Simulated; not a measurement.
**C2H7BOSi (SMILES COB1C[SiH2]1): density, localisation and related maps**

```csv
atom,x (Å),y (Å),z (Å)
C,-2.0311,1.0572,0.2156
O,-1.3696,-0.2263,0.0835
B,-0.0457,-0.4151,-0.0193
C,0.9706,-1.5597,-0.1689
Si,1.8364,0.2067,-0.1107
H,-1.2958,1.8654,0.2426
H,-2.6128,1.0416,1.1374
H,-2.6994,1.1809,-0.6369
H,1.0141,-2.1105,-1.1090
H,1.1411,-2.2190,0.6836
H,2.6779,0.4734,1.0944
H,2.4911,0.6501,-1.3783
```

These are results of an electronic-structure code, RKS CAM-B3LYP/6-31G, not measurements.

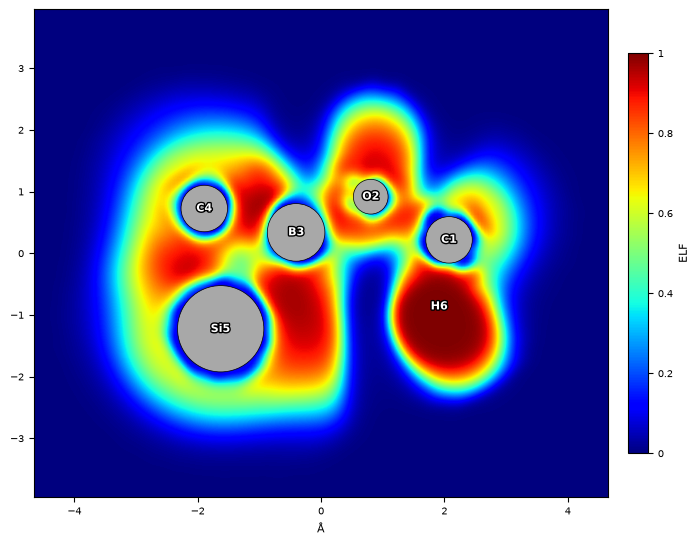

Figure 1. Electron localisation function on the plane of atoms B3, Si5 and C4. Grey discs cover the atomic cores.

What does the map show?

The section cuts through C, O, B, Si and H sites.
B–O (1.34 Å): the ELF peaks at about 0.90 between the atoms, as expected for a shared but strongly polarised pair.
C–O (1.45 Å): the ELF peaks at about 0.85 between the atoms, as expected for a shared but strongly polarised pair.
C–B (1.54 Å): the ELF peaks at about 0.95 between the atoms, as expected for a shared electron pair.
C–Si (1.97 Å): the ELF peaks at about 0.85 between the atoms; a covalent bond.
Si–B (1.98 Å): the ELF peaks at about 0.80 between the atoms; localised, covalent bonding.
The ELF also peaks beside O2, away from the bonds: lone-pair regions.

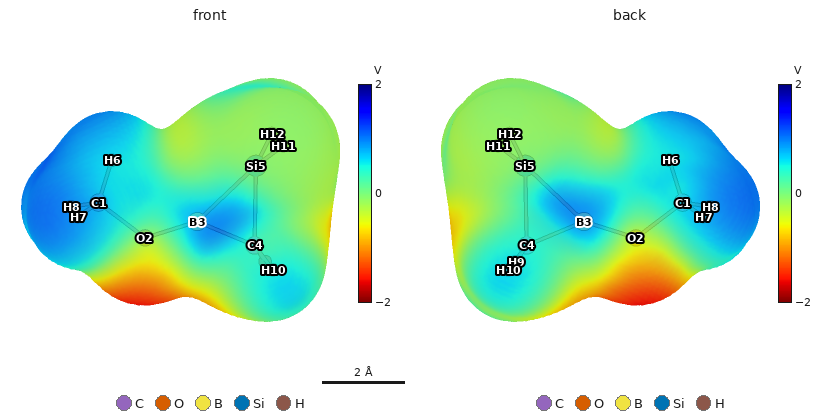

Figure 2. The electrostatic potential painted on the density surface at 0.002 e/bohr³, seen from the front and from behind; red is negative and blue positive.

Describe the electrostatic potential map.

The most negative region (about −1.6 V, or −37 kcal/mol for a unit charge) lies over O2, the most positive (about +1.1 V, or +25 kcal/mol for a unit charge) over C1, H7 and H8. O2 is a likely acceptor of a hydrogen bond.

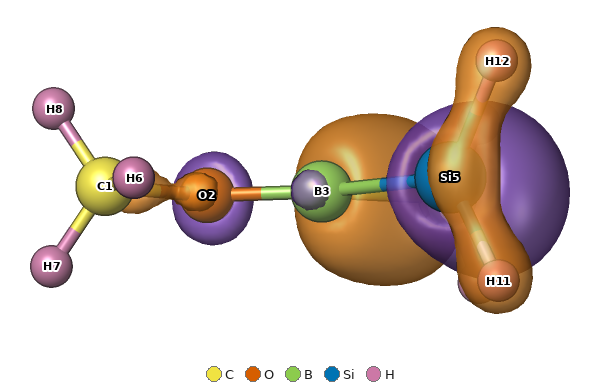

Figure 3. The HOMO−1 at ±0.15 Å⁻³ᐟ² (orange and purple are the two phases), seen from one side.

Describe this orbital and give its energy.

Its weight (Hirshfeld) is mainly on C4 (about 45 %), Si5 (about 20 %) and B3 (about 15 %). Its energy is −8.79 eV.

Run time: the CAM-B3LYP/6-31G relaxation behind this (12 atoms in its input) took 75 s (wall time) on one thread of Arm Neoverse V1, with a peak memory of 0.17 GiB. The command was `dft run input.yaml --threads 1 --pin off --max-ram 2048MiB --backend cpu --events-out ev --progress --plain --runs-dir out`. The host was shared, and the program was a development build.
